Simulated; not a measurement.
**Indium, hcp: r²SCAN0 at the r²SCAN geometry**

Aim: see what exact exchange does to the levels, and what it costs. Spin polarisation is left out. The geometry was relaxed under r²SCAN beforehand and is kept. Exact exchange is dear, so the k-mesh is coarse, and r²SCAN is run on the same mesh for comparison.

Program: an electronic-structure code. Level of theory: DFT, plane waves (500 eV) with PBE-made PAW files, scalar-relativistic; functionals as named at each step. These are calculated values, not measurements.

### Step 1. Starting point

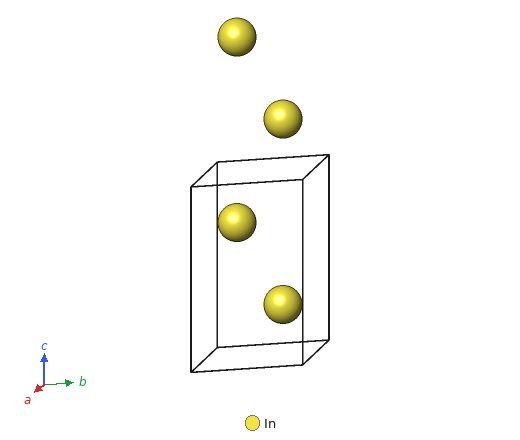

Start, viewed slightly off an axis; indium yellow. 1×1×2 cells are drawn. Any atoms on the faces are drawn again on the opposite ones.

Coordinates:

```xyz
2
Lattice="3.3469 0.0000 0.0000 -1.6735 2.8985 0.0000 0.0000 0.0000 5.4485" Properties=species:S:1:pos:R:3 pbc="T T T"
In    0.0000    1.9324    1.3621
In    1.6735    0.9662    4.0864
```

### Step 2. r²SCAN, coarse mesh

The run with r²SCAN.

input.yaml reads:

```yaml
crystal:
  lattice:
    - [3.3469381587, 0.0, 0.0]
    - [-1.6734690793, 2.8985334703, 0.0]
    - [0.0, 0.0, 5.4485139818]
  atoms:
    - { symbol: In, position: [0.3333333333, 0.6666666667, 0.25] }
    - { symbol: In, position: [0.6666666667, 0.3333333333, 0.75] }
hamiltonian:
  xc: r2scan
  pseudopotentials:
    kind: paw
    paw:
      In: "pseudopotentials/In.paw"
basis:
  ecutwfc: 500
  fft_grid_basis: typed
kpoints:
  mp_grid: { grid: [6, 6, 3], shift: [0, 0, 0] }
magnetization:
  spin_polarized: false
scf:
  occupations: { method: fermi_dirac, width: 0.1 }
```

Started as:

```bash
$ dft run input.yaml --threads 4 --pin off --max-ram 8192MiB --backend cpu --events-out ev --progress --plain --runs-dir out
```

Log (excerpt; [...] marks lines left out):

```text
Warning: RAYON_NUM_THREADS=4 ignored (pool sized by the plan → 4); use --threads N
[...]
Pseudopotentials: kind: paw
Pseudopotential: In, paw, valence charge 13, recommended cutoff 500 eV (meta_gga), <dir>
Functional definition: r2SCAN
[...]
Crystal: 2 atoms, lattice volume = 52.857 Å³
Basis set: ecut = 500 eV, 1315 PW (Γ), exchange–correlation on 100×100×160 points (64 copies of the dense FFT grid, shifted against one another)
Bands: 17, of which v1, the nominal top of the filled ones, is band 13 counted from 1 (12 counted from 0)
Symmetry: 24 space group operations
Space group: P63/mmc (ITA 194), of the structure as read, at distance tolerance 3.8e-5 Å
k-points: 14 of 108
[...]
SCF iter   1: F=—  HF=-11223.619955 eV  |F-HF|=—  |Δ(HF+E_count)|=         —  Δρ=8.08e-3  dr2=1.96e-2  dr2_τ=2.34e-3  ethr=1.77e-3  ⟨swp⟩=5.8  Hψ=1228  notcnv=0
[...]
SCF iter   7: F=-11223.626905 eV  HF=-11223.626905 eV  |F-HF|=1.70e-8  |Δ(HF+E_count)|=   3.26e-7  Δρ=5.84e-6  dr2=1.55e-8  dr2_τ=3.61e-10  ethr=3.85e-10  ⟨swp⟩=3.0  Hψ=508  notcnv=0
[...]
SCF converged after 7 iterations
Free energy (F): -11223.626905 eV
[...]
E sigma→0 (E₀):  -11223.603761 eV
Entropy (-TS):   -0.046288 eV (-23.144 meV/atom)
Fermi energy:    10.181565 eV
[...]
```

It took 0.69 s on 4 threads of Arm Neoverse V2, shared host; peak memory 0.37 GiB.

### Step 3. r²SCAN0, coarse mesh

The run with r²SCAN0.

Edit input.yaml of step 2 so:

```diff
@@ -9,3 +9,3 @@
 hamiltonian:
-  xc: r2scan
+  xc: r2scan0
   pseudopotentials:
```

Started as:

```bash
$ dft run input.yaml --threads 4 --pin off --max-ram 8192MiB --backend cpu --events-out ev --progress --plain --runs-dir out
```

Log (excerpt; [...] marks lines left out):

```text
Warning: RAYON_NUM_THREADS=4 ignored (pool sized by the plan → 4); use --threads N
[...]
[... 2 set-up lines as earlier in the session ...]
Functional definition: r2SCAN0
[...]
Crystal: 2 atoms, lattice volume = 52.857 Å³
Basis set: ecut = 500 eV, 1315 PW (Γ), exchange–correlation on 100×100×160 points (64 copies of the dense FFT grid, shifted against one another)
Bands: 17, of which v1, the nominal top of the filled ones, is band 13 counted from 1 (12 counted from 0)
[... 2 set-up lines as earlier in the session ...]
k-points: 14 of 108
[...]
SCF iter   1: F=—  HF=-11223.618572 eV  |F-HF|=—  |Δ(HF+E_count)|=         —  Δρ=8.22e-3  dr2=2.04e-2  dr2_τ=2.28e-3  ethr=1.77e-3  ⟨swp⟩=7.1  Hψ=1087  notcnv=0
[...]
Frozen-core exchange: fock
[...]
Frozen-core exchange: fock
[...]
SCF iter   3: F=-11223.126292 eV  HF=-11223.126292 eV  |F-HF|=4.53e-9  |Δ(HF+E_count)|=   7.01e-5  Δρ=5.93e-6  dr2=3.63e-8  dr2_τ=5.97e-10  ethr=4.49e-11  ⟨swp⟩=5.1  Hψ=906  notcnv=0
[...]
hybrid outer 2: dexx = +2.271e-7 eV, tail = 8.80e-8 eV, Δε = 1.51e-3 eV (about 1.95e-4 eV left of the loop's levels)
hybrid SCF converged: 2 outer / 9 inner (+9 warm-up), last move |dexx| = 2.27e-7 eV, tail = 8.80e-8 eV
Stability not checked: this state was not tested for a lower state beside it, because the functional holds exact exchange (a hybrid, or Hartree-Fock), whose exchange loop this test does not read (fock_operator; see scf.lower_state_search)
Free energy (F): -11223.126292 eV
Frozen-core exchange: fock
[...]
E sigma→0 (E₀):  -11223.110462 eV
Entropy (-TS):   -0.031660 eV (-15.830 meV/atom)
Fermi energy:    10.204238 eV
[...]
--- Band table (eV; the first three rows and the last of 14) ---
  k-point 0: bands = ["-7.6081", "-7.5324", "-7.4839", "-7.4839", "-7.4535", "-7.4535", "-7.4134", "-7.4134", "-7.2103", "-7.2103", "-1.5146", "4.7785", "5.8060", "19.7941", "19.7941", "21.7518", "21.7518"]
[...]
```

Wall time 6.8 s (4 threads of Arm Neoverse V2, shared host); peak memory 1.3 GiB.

### Step 4. Side by side

| functional | gap on the mesh | Fermi energy (eV) | SCF cycles | exchange loops | CPU time |
| --- | --- | --- | --- | --- | --- |
| r²SCAN | none (levels filled in part) | 10.182 | 7 | - | 2.1 s |
| r²SCAN0 | none (levels filled in part) | 10.204 | 18 | 2 | 22 s |

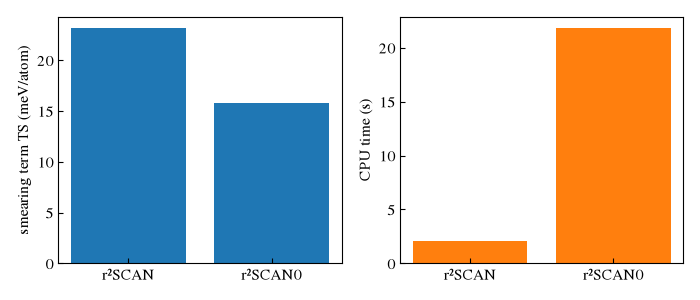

Smearing term and CPU time by functional.

### Step 5. Summary of results

| quantity | value |
| --- | --- |
| r²SCAN: gap | none (levels filled in part) |
| r²SCAN0: gap | none (levels filled in part) |
| r²SCAN0: SCF cycles, exchange loops | 18, 2 |
| r²SCAN0: CPU time over that of r²SCAN | 10 |
| r²SCAN0: relative to body-centred tetragonal | +27 meV/atom |

Both r²SCAN and r²SCAN0 leave levels filled in part. r²SCAN0 cost 10 times the CPU time of r²SCAN. The exchange operator of r²SCAN0 was renewed in 2 outer loops. The dense-mesh value adds -1.7 meV/atom, the change that r²SCAN shows between the coarse mesh and its own dense run (not shown). Under r²SCAN0 it lies 27 meV/atom above body-centred tetragonal (computed apart in the same way); on such meshes a few tens of meV are uncertain for metals. Absolute energies differ from functional to functional, by eV per atom at times, and say nothing by themselves.
